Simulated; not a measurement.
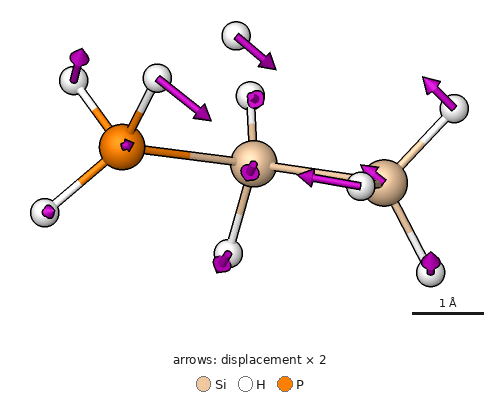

This is a constrained relaxation of Si₂PH₉. The starting structure is drawn; purple arrows show the displacements, magnified 2 times. The two geometries are superimposed by the best rigid fit.

A ball-and-stick model, seen from a free direction.

The reaction that was planned forms Si1–P7, H2–H6 and breaks Si1–H2, H6–P7 (atoms numbered from 1 in input order).

The calculation used RKS PBE0-D4/def2-SVP. Set-up: held fixed: the distance between atoms 1 (Si) and 7 (P), the distance between atoms 2 (H) and 6 (H), the distance between atoms 1 (Si) and 2 (H), the distance between atoms 6 (H) and 7 (P), counting from 1; force threshold 0.04 eV/Å; at most 150 steps.

### What happened in the run?

The atom that moves furthest after the best rigid fit is an H atom (0.50 Å). Largest moves by element: H 0.50 Å, Si 0.24 Å, P 0.10 Å. Among the contacts that change: H–Si 1.467 → 1.510 Å, H–P 1.379 → 1.413 Å, H–Si 1.464 → 1.490 Å, H–Si 1.488 → 1.510 Å. Among the angles between lasting bonds that change: Si–Si–P 110.6° → 98.8°, Si–P–H 100.9° → 110.1°, H–Si–Si 111.4° → 119.5°. After 7 geometry steps the energy has fallen by 5.56 kcal/mol. The largest force component left free by the constraints goes from 0.81 to 0.027 eV/Å. The run took 14 s on 4 threads of Intel Xeon Platinum 8259CL @ 2.50GHz, with other jobs on the host.
